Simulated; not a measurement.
Geometry relaxation, with input and output: GaAs (part 1 of 2)

GaAs (slab, 4 atoms in the cell), computed with DFT PBE+D3(BJ), scalar-relativistic, plane waves, PAW, no spin polarisation.

The input holds or restrains some coordinates. Forces given for the steps count only the free coordinates. Figures and captions count atoms from 1; the log counts them from 0 in places.

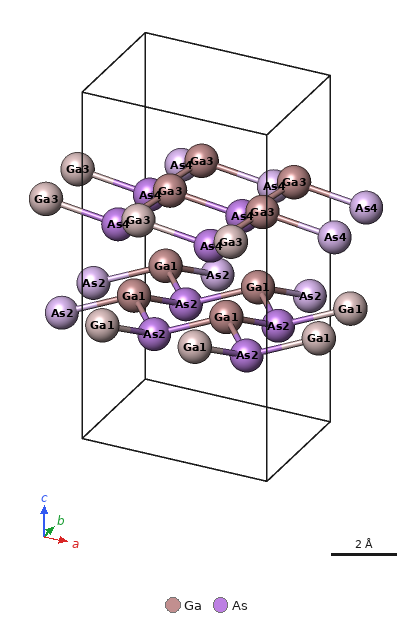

*The starting structure (ball-and-stick view of the 2 × 2 repeat of the cell, with the vacuum cut short, seen slightly off an axis; neighbours outside the cell are drawn fainter; atoms are numbered from 1 in the order of the input). An atom can appear more than once, as a periodic image.*

The input:
```yaml
crystal:
  lattice:
    - [4.0237047035, 0.0, 0.0]
    - [-2.0118523518, 3.4846304906, 0.0]
    - [0.0, 0.0, 18.6749930131]
  atoms:
    - { symbol: Ga, position: [0.3333333333, 0.6666666667, 0.2779400595] }
    - { symbol: As, position: [0.6666666667, 0.3333333333, 0.2409639456] }
    - { symbol: Ga, position: [0.6666666667, 0.8333333333, 0.4623990129] }
    - { symbol: As, position: [0.3333333333, 1.1666666667, 0.426180451] }
basis:
  ecutwfc: 420
kpoints:
  mp_grid: { grid: [9, 9, 1] }
hamiltonian:
  xc: pbe
  dispersion: d3bj
scf:
  occupations: { method: gaussian, width: 0.05 }
output:
  forces: true
  eigenvalues: true
  write_density: true
  write_potential: true
  elf: true
  volumetric_format: npy
relax:
  adjacent_minimum: "off"
  f_tol: 0.003
  max_steps: 20
  constraints: [{ site: 1 }, { sites: [0, 2, 3], fix: xy }]
efield:
  axis: 3
  dipole_correction: true
  ramp_width: 0.04
```

Launch command:
```bash
dft run input.yaml --threads 1 --pin off --max-ram 3072MiB --backend cpu --events-out ev --progress --plain --runs-dir out
```

Output:
```
Engine: dft, aarch64-unknown-linux-gnu
Pseudopotentials: kind: paw
Pseudopotential: Ga, paw, valence charge 13, recommended cutoff 420 eV (normal), Ga.paw
Pseudopotential: As, paw, valence charge 15, recommended cutoff 420 eV (normal), As.paw
Functional definition: PBE
  parameter kappa = 0.804
  parameter beta = 0.06672455060314922
  exchange = pbe_x(kappa = kappa, mu = beta*pi^2/3)
  correlation = pbe_c(beta = beta)
Crystal: 4 atoms, lattice volume = 261.844 Å³
Basis set: ecut = 420 eV, 5151 PW (Γ), exchange–correlation on 54×54×250 points (8 copies of the dense FFT grid, shifted against one another)
Bands: 34, of which v1, the nominal top of the filled ones, is band 28 counted from 1 (27 counted from 0)
Symmetry: 2 space group operations
Space group: Cm (ITA 8), of the structure as read, at distance tolerance 6.4e-5 Å
k-points: 25 of 81 (time reversal used)
Non-local potential: Ga, projectors of the file, l = 0: 2, l = 1: 2, l = 2: 3, l = 3: 1
Non-local potential: As, projectors of the file, l = 0: 2, l = 1: 2, l = 2: 3, l = 3: 1
PAW form: soft (Blöchl's): semilocal exchange-correlation on the pseudo side does not see the compensation charge
PAW one-centre angular grid: Ga, 590 points (default); XC on 64 Gauss nodes
PAW one-centre angular grid: As, 590 points (default); XC on 64 Gauss nodes
Initial density: superposition of atomic densities (neutral atoms: chi_scale 0, normalization atom), corrected by the library's trained network
Initial wavefunctions: pseudopotential atomic-orbital guess
Functional: x = pbe(κ = 0.804, μ = 0.2195149727645171), c = pbe(β = 0.06672455060314922)
SCF iter   1: F=—  HF=-17278.866934 eV  |F-HF|=—  |Δ(HF+E_count)|=         —  Δρ=1.80e-3  dr2=2.95e-2  ethr=1.77e-3  p=0.083 e·Å  D=5.73e-2 V/Å  ΔV_dip=-1.07 eV  dr2_dipole=1.83e-3  V_vac-E_F(+/−)=3.88/4.95 eV  ⟨swp⟩=6.8  Hψ=3638  notcnv=0  defer=1
efield: sawtooth ramp at fractional position 0.8317 (placed from the atoms, in the widest stretch of the axis that holds none; the zero of the levels goes with the place), width 0.0400; the density the first Hamiltonian is built on has a dipole p = 0.083 e·Å; the dipole correction subtracts the counter field D = 5.73e-2 V/Å, which shifts the + side's vacuum level by -1.07 eV against the − side's; the planar-averaged density in the ramp window peaks in size at 8.6e-5 e/Å³
preconditioner: auto → Resta (q_TF=auto, 2.110 Å⁻¹)  ε∞=2.0  [insulator: Δε(μ)=0.389 eV  Ē_g=13.854 eV  σ=0.050 eV  W_gap=1.00  n_scr=54 (ndim 8)  ℏωp=13.8 eV  f_vac=0.597  D(μ)=0.00/eV (n_scr^D=0)  ε∞_Penn≈2.0  vacuum switching on, ρ_ref=1.4e-2 e/Å³]
SCF iter   2: F=—  HF=-17278.864132 eV  |F-HF|=—  |Δ(HF+E_count)|=   2.80e-3  Δρ=1.31e-3  dr2=1.76e-2  ethr=5.27e-5  p=0.106 e·Å  D=7.31e-2 V/Å  ΔV_dip=-1.37 eV  dr2_dipole=5.53e-3  V_vac-E_F(+/−)=3.85/5.22 eV  ⟨swp⟩=2.4  Hψ=1496  notcnv=0  defer=42
SCF iter   3: F=—  HF=-17278.862872 eV  |F-HF|=—  |Δ(HF+E_count)|=   1.26e-3  Δρ=7.26e-4  dr2=6.16e-3  ethr=3.15e-5  p=0.086 e·Å  D=5.96e-2 V/Å  ΔV_dip=-1.11 eV  dr2_dipole=2.51e-3  V_vac-E_F(+/−)=3.97/5.08 eV  ⟨swp⟩=2.0  Hψ=999  notcnv=0  defer=42
SCF iter   4: F=—  HF=-17278.862684 eV  |F-HF|=—  |Δ(HF+E_count)|=   1.88e-4  Δρ=3.66e-4  dr2=7.50e-4  ethr=1.10e-5  p=0.096 e·Å  D=6.63e-2 V/Å  ΔV_dip=-1.24 eV  dr2_dipole=2.31e-6  V_vac-E_F(+/−)=3.91/5.14 eV  ⟨swp⟩=2.0  Hψ=956  notcnv=0  defer=42
SCF iter   5: F=—  HF=-17278.862941 eV  |F-HF|=—  |Δ(HF+E_count)|=   2.57e-4  Δρ=1.66e-4  dr2=1.04e-4  ethr=1.34e-6  p=0.096 e·Å  D=6.64e-2 V/Å  ΔV_dip=-1.24 eV  dr2_dipole=1.32e-8  V_vac-E_F(+/−)=3.92/5.16 eV  ⟨swp⟩=2.0  Hψ=954  notcnv=0  defer=42
SCF iter   6: F=—  HF=-17278.863033 eV  |F-HF|=—  |Δ(HF+E_count)|=   9.20e-5  Δρ=6.33e-5  dr2=1.30e-5  ethr=1.86e-7  p=0.096 e·Å  D=6.65e-2 V/Å  ΔV_dip=-1.24 eV  dr2_dipole=3.46e-9  V_vac-E_F(+/−)=3.93/5.17 eV  ⟨swp⟩=2.0  Hψ=1297  notcnv=0  defer=42
SCF iter   7: F=—  HF=-17278.863035 eV  |F-HF|=—  |Δ(HF+E_count)|=   1.52e-6  Δρ=1.59e-5  dr2=8.03e-7  ethr=2.32e-8  p=0.096 e·Å  D=6.64e-2 V/Å  ΔV_dip=-1.24 eV  dr2_dipole=2.49e-8  V_vac-E_F(+/−)=3.93/5.17 eV  ⟨swp⟩=2.0  Hψ=1234  notcnv=0  defer=42
SCF iter   8: F=-17278.863036 eV  HF=-17278.863036 eV  |F-HF|=1.41e-7  |Δ(HF+E_count)|=   1.04e-6  Δρ=5.99e-6  dr2=8.72e-8  ethr=4.02e-10  p=0.096 e·Å  D=6.64e-2 V/Å  ΔV_dip=-1.24 eV  dr2_dipole=3.32e-9  V_vac-E_F(+/−)=3.93/5.17 eV  ⟨swp⟩=18.4  Hψ=7970  notcnv=0
SCF 1 converged in 8 iterations: F = -17278.863036 eV  dr2 = 8.72e-8
  greatest PAW one-centre occupation: 0.999 electrons in one spin orbital (limit 2), on the As atom at site 3 (counted from 0), in its partial waves of l = 2
relax step   1: F+E_penalty+E_count = -17278.86303578 eV  Δ(F+E_penalty+E_count) = +0.000e0 eV  max|allowed force component| = 8.252e-2 eV/Å  Δτ_max = 0.0000 Å  (8 SCF iters, dr2 threshold 2.25e-7 eV, accepted)
Initial density: handed on by an earlier stage of this run
Initial wavefunctions: those handed on with the density
iter 1 solved again at ethr=9.60e-5 eV; its pass at ethr=3.10e-3 eV (dr2=5.38e-2 eV) is discarded
SCF iter   1: F=—  HF=-17278.876119 eV  |F-HF|=—  |Δ(HF+E_count)|=         —  Δρ=5.37e-3  dr2=5.54e-2  ethr=9.60e-5  p=0.096 e·Å  D=6.64e-2 V/Å  ΔV_dip=-1.24 eV  dr2_dipole=7.75e-4  V_vac-E_F(+/−)=3.93/5.17 eV  ⟨swp⟩=1.0  Hψ=3332  notcnv=0  defer=43
efield: sawtooth ramp at fractional position 0.8317 (handed on by an earlier solve), width 0.0400; the density the first Hamiltonian is built on has a dipole p = 0.096 e·Å; the dipole correction subtracts the counter field D = 6.64e-2 V/Å, which shifts the + side's vacuum level by -1.24 eV against the − side's; the planar-averaged density in the ramp window peaks in size at 3.4e-6 e/Å³
preconditioner: auto → Resta (q_TF=auto, 2.110 Å⁻¹)  ε∞=2.0  [insulator: Δε(μ)=0.515 eV  Ē_g=13.866 eV  σ=0.050 eV  W_gap=1.00  n_scr=54 (ndim 8)  ℏωp=13.8 eV  f_vac=0.587  D(μ)=0.00/eV (n_scr^D=0)  ε∞_Penn≈2.0  vacuum switching on, ρ_ref=1.4e-2 e/Å³]
SCF iter   2: F=—  HF=-17278.872183 eV  |F-HF|=—  |Δ(HF+E_count)|=   3.94e-3  Δρ=2.65e-3  dr2=1.55e-2  ethr=9.60e-5  p=0.086 e·Å  D=5.92e-2 V/Å  ΔV_dip=-1.11 eV  dr2_dipole=3.17e-3  V_vac-E_F(+/−)=4.04/5.15 eV  ⟨swp⟩=2.7  Hψ=1386  notcnv=0  defer=43
SCF iter   3: F=—  HF=-17278.872812 eV  |F-HF|=—  |Δ(HF+E_count)|=   6.29e-4  Δρ=1.48e-3  dr2=1.14e-2  ethr=2.77e-5  p=0.111 e·Å  D=7.69e-2 V/Å  ΔV_dip=-1.44 eV  dr2_dipole=3.90e-3  V_vac-E_F(+/−)=3.80/5.23 eV  ⟨swp⟩=2.0  Hψ=1046  notcnv=0  defer=43
SCF iter   4: F=—  HF=-17278.872396 eV  |F-HF|=—  |Δ(HF+E_count)|=   4.16e-4  Δρ=6.23e-4  dr2=3.17e-3  ethr=2.03e-5  p=0.095 e·Å  D=6.58e-2 V/Å  ΔV_dip=-1.23 eV  dr2_dipole=1.34e-3  V_vac-E_F(+/−)=3.89/5.12 eV  ⟨swp⟩=2.0  Hψ=1080  notcnv=0  defer=43
SCF iter   5: F=—  HF=-17278.872094 eV  |F-HF|=—  |Δ(HF+E_count)|=   3.02e-4  Δρ=2.07e-4  dr2=1.10e-4  ethr=5.66e-6  p=0.102 e·Å  D=7.07e-2 V/Å  ΔV_dip=-1.32 eV  dr2_dipole=1.76e-5  V_vac-E_F(+/−)=3.84/5.16 eV  ⟨swp⟩=1.6  Hψ=999  notcnv=0  defer=44
SCF iter   6: F=—  HF=-17278.872120 eV  |F-HF|=—  |Δ(HF+E_count)|=   2.68e-5  Δρ=5.50e-5  dr2=6.29e-6  ethr=1.97e-7  p=0.104 e·Å  D=7.16e-2 V/Å  ΔV_dip=-1.34 eV  dr2_dipole=1.20e-8  V_vac-E_F(+/−)=3.83/5.17 eV  ⟨swp⟩=2.4  Hψ=1225  notcnv=0  defer=44
SCF iter   7: F=—  HF=-17278.872123 eV  |F-HF|=—  |Δ(HF+E_count)|=   2.35e-6  Δρ=2.03e-5  dr2=7.59e-7  ethr=1.12e-8  p=0.104 e·Å  D=7.16e-2 V/Å  ΔV_dip=-1.34 eV  dr2_dipole=3.03e-8  V_vac-E_F(+/−)=3.83/5.17 eV  ⟨swp⟩=2.4  Hψ=1506  notcnv=0  defer=44
SCF iter   8: F=-17278.872123 eV  HF=-17278.872123 eV  |F-HF|=5.07e-8  |Δ(HF+E_count)|=   5.94e-7  Δρ=5.57e-6  dr2=8.97e-8  ethr=7.60e-10  p=0.104 e·Å  D=7.16e-2 V/Å  ΔV_dip=-1.34 eV  dr2_dipole=4.52e-9  V_vac-E_F(+/−)=3.83/5.17 eV  ⟨swp⟩=15.3  Hψ=6669  notcnv=0
SCF 2 converged in 8 iterations: F = -17278.872123 eV  dr2 = 8.97e-8
relax step   2: F+E_penalty+E_count = -17278.87212345 eV  Δ(F+E_penalty+E_count) = -9.088e-3 eV  max|allowed force component| = 8.168e-2 eV/Å  Δτ_max = 0.1938 Å  (8 SCF iters, dr2 threshold 4.26e-7 eV, accepted)
SCF iter   1: F=—  HF=-17278.872943 eV  |F-HF|=—  |Δ(HF+E_count)|=         —  Δρ=2.67e-3  dr2=1.62e-2  ethr=2.31e-4  p=0.104 e·Å  D=7.16e-2 V/Å  ΔV_dip=-1.34 eV  dr2_dipole=3.09e-5  V_vac-E_F(+/−)=3.82/5.15 eV  ⟨swp⟩=4.0  Hψ=2217  notcnv=0  defer=43
efield: sawtooth ramp at fractional position 0.8317 (handed on by an earlier solve), width 0.0400; the density the first Hamiltonian is built on has a dipole p = 0.104 e·Å; the dipole correction subtracts the counter field D = 7.16e-2 V/Å, which shifts the + side's vacuum level by -1.34 eV against the − side's; the planar-averaged density in the ramp window peaks in size at 3.1e-6 e/Å³
preconditioner: auto → Resta (q_TF=auto, 2.110 Å⁻¹)  ε∞=2.0  [insulator: Δε(μ)=0.543 eV  Ē_g=13.890 eV  σ=0.050 eV  W_gap=1.00  n_scr=54 (ndim 8)  ℏωp=13.8 eV  f_vac=0.583  D(μ)=0.00/eV (n_scr^D=0)  ε∞_Penn≈2.0  vacuum switching on, ρ_ref=1.4e-2 e/Å³]
SCF iter   2: F=—  HF=-17278.870766 eV  |F-HF|=—  |Δ(HF+E_count)|=   2.18e-3  Δρ=1.29e-3  dr2=2.81e-3  ethr=2.89e-5  p=0.101 e·Å  D=7.01e-2 V/Å  ΔV_dip=-1.31 eV  dr2_dipole=7.17e-5  V_vac-E_F(+/−)=3.88/5.18 eV  ⟨swp⟩=2.0  Hψ=1261  notcnv=0  defer=42
SCF iter   3: F=—  HF=-17278.870784 eV  |F-HF|=—  |Δ(HF+E_count)|=   1.80e-5  Δρ=6.38e-4  dr2=8.76e-4  ethr=5.02e-6  p=0.098 e·Å  D=6.75e-2 V/Å  ΔV_dip=-1.26 eV  dr2_dipole=1.15e-4  V_vac-E_F(+/−)=3.87/5.13 eV  ⟨swp⟩=2.0  Hψ=931  notcnv=0  defer=42
SCF iter   4: F=—  HF=-17278.870902 eV  |F-HF|=—  |Δ(HF+E_count)|=   1.18e-4  Δρ=2.14e-4  dr2=5.44e-4  ethr=1.56e-6  p=0.103 e·Å  D=7.15e-2 V/Å  ΔV_dip=-1.33 eV  dr2_dipole=2.55e-4  V_vac-E_F(+/−)=3.83/5.17 eV  ⟨swp⟩=2.0  Hψ=972  notcnv=0  defer=42
SCF iter   5: F=—  HF=-17278.870828 eV  |F-HF|=—  |Δ(HF+E_count)|=   7.33e-5  Δρ=7.56e-5  dr2=2.74e-5  ethr=9.71e-7  p=0.099 e·Å  D=6.87e-2 V/Å  ΔV_dip=-1.28 eV  dr2_dipole=7.98e-6  V_vac-E_F(+/−)=3.86/5.14 eV  ⟨swp⟩=2.0  Hψ=916  notcnv=0  defer=42
SCF iter   6: F=—  HF=-17278.870816 eV  |F-HF|=—  |Δ(HF+E_count)|=   1.25e-5  Δρ=3.02e-5  dr2=1.94e-6  ethr=4.89e-8  p=0.100 e·Å  D=6.92e-2 V/Å  ΔV_dip=-1.29 eV  dr2_dipole=6.72e-8  V_vac-E_F(+/−)=3.85/5.15 eV  ⟨swp⟩=2.4  Hψ=1204  notcnv=0  defer=42
iter 7 did not close the SCF: its close was put off until two iterations running show no level that it waits for move by more than its bar (scf_convergence_deferred on its scf_iter line)
SCF iter   7: F=-17278.870817 eV  HF=-17278.870817 eV  |F-HF|=1.30e-7  |Δ(HF+E_count)|=   7.10e-7  Δρ=1.05e-5  dr2=2.00e-7  ethr=7.45e-10  p=0.100 e·Å  D=6.92e-2 V/Å  ΔV_dip=-1.29 eV  dr2_dipole=1.10e-8  V_vac-E_F(+/−)=3.85/5.15 eV  ⟨swp⟩=16.7  Hψ=7676  notcnv=0
iter 8 did not close the SCF: its close was put off until two iterations running show no level that it waits for move by more than its bar (scf_convergence_deferred on its scf_iter line)
SCF iter   8: F=-17278.870817 eV  HF=-17278.870817 eV  |F-HF|=4.68e-9  |Δ(HF+E_count)|=   1.88e-7  Δρ=2.62e-6  dr2=1.83e-8  ethr=3.57e-10  p=0.100 e·Å  D=6.92e-2 V/Å  ΔV_dip=-1.29 eV  dr2_dipole=1.05e-9  V_vac-E_F(+/−)=3.85/5.15 eV  ⟨swp⟩=7.7  Hψ=5719  notcnv=0
SCF iter   9: F=-17278.870817 eV  HF=-17278.870817 eV  |F-HF|=6.08e-10  |Δ(HF+E_count)|=   1.50e-8  Δρ=8.59e-7  dr2=2.95e-9  ethr=3.27e-11  p=0.100 e·Å  D=6.92e-2 V/Å  ΔV_dip=-1.29 eV  dr2_dipole=3.61e-10  V_vac-E_F(+/−)=3.85/5.15 eV  ⟨swp⟩=6.2  Hψ=5141  notcnv=0
SCF 3 converged in 9 iterations: F = -17278.870817 eV  dr2 = 2.95e-9
relax step   3: F+E_penalty+E_count = -17278.87081677 eV  Δ(F+E_penalty+E_count) = +1.307e-3 eV  max|allowed force component| = 9.965e-2 eV/Å  Δτ_max = 0.1060 Å  (9 SCF iters, dr2 threshold 4.17e-7 eV, rejected (line search))
```

Cost: the PBE+D3(BJ) relaxation behind this (4 atoms in its input) took 3.2 min of wall time on one thread of Arm Neoverse N1, with a peak memory of 0.51 GiB. The host was shared with other jobs. The program was a development build.
